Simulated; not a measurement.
Run report: ZnSe, Wannier-function calculation

- system: ZnSe (slab, 2 atoms in the cell)
- method: DFT, PBE, plane waves, PAW

The geometry comes from this level: r2SCAN. It belongs to a series of runs on one base structure; here: no frozen window.

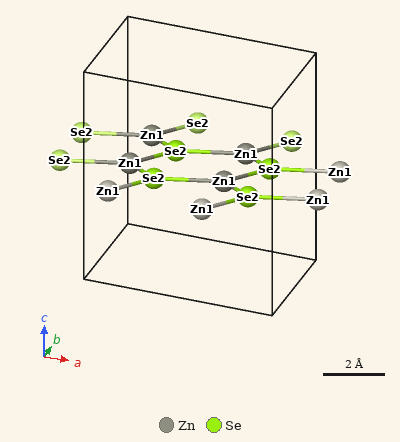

The structure as given in the input (ball-and-stick view of the 2 × 2 repeat of the cell, with the vacuum cut short, seen slightly off an axis; neighbours outside the cell are drawn fainter; atoms are numbered from 1 in the order of the input).

The input
```yaml
crystal:
  lattice:
    - [4.0542775746, 0.0, 0.0]
    - [-2.0271387873, 3.5111073736, 0.0]
    - [0.0, 0.0, 24.6]
  atoms:
    - { symbol: Zn, position: [0.3333333333, 0.6666666667, 0.3332775765] }
    - { symbol: Se, position: [0.6666666667, 0.3333333333, 0.3333890902] }
  periodic: [true, true, false]
kpoints:
  mp_grid: { grid: [6, 6, 1] }
  band_path:
    path:
      - [0, 0, 0]
      - [0.5, 0, 0]
      - [0.3333333333333, 0.3333333333333, 0]
      - [0, 0, 0]
    npoints: 10
hamiltonian:
  xc: pbe
scf:
  occupations: { method: fixed }
  n_extra_bands: 6
output:
  forces: false
  stress: false
  eigenvalues: true
  wannier:
    kmesh: [6, 6, 1]
    projections: [{ species: Se, l: p, shell: 4 }]
    minimise: true
    write_hr: true
    conv_tol: 1.0e-08
    max_iter: 1000
    disentanglement: { window: [-26.08, 10.69] }
```

Run as:
```bash
dft run input.yaml --threads 4 --pin off --max-ram 5529MiB --backend cpu --events-out ev --progress --plain --runs-dir out
```

What the program printed
```
Error: inconsistent input (output.wannier, hamiltonian.pseudopotentials): output.wannier: this run holds the 6 operations that detection took, and crystal.atoms[].position lies near others that were not taken. On PAW files bands that the crystal's symmetry makes degenerate can then part by more than the end of the set can be checked for, and the set is refused — if the symmetric sites are meant (of a frozen-density pass: in the run whose state it reads), write each position of crystal.atoms that the symmetry fixes as a fraction (1/3) or to more decimals, or raise crystal.symmetry.tolerance (where the deck also draws the warning structure_left_as_typed, near_symmetry_operation_missed_by_atoms or symmetry_narrowed_to_a_group, go by the way out that it names instead; else the others lie within 1e-3); or set crystal.symmetry: { detect: false, analysis: as_solved } (a key that needs symmetry detection or time reversal refuses this as the deck is read), under which the count is checked by the level width alone
```

Outcome

- outcome: refused by the program
- hardware: 4 threads of AMD EPYC (Zen 3), 192 GiB of memory available, shared host

Settings chosen away from the usual ones: no frozen window. The program refused the input: “inconsistent input (output.wannier, hamiltonian.pseudopotentials): output.wannier: this run holds the 6 operations that detection took, and crystal.atoms[].position lies near others that were not taken …”

Timing: the run behind this (2 atoms in its input) lasted 0.09 s of wall time on 4 threads of AMD EPYC 7R43 (Zen 3). The machine was shared, so the time is rough. The program was a development build.
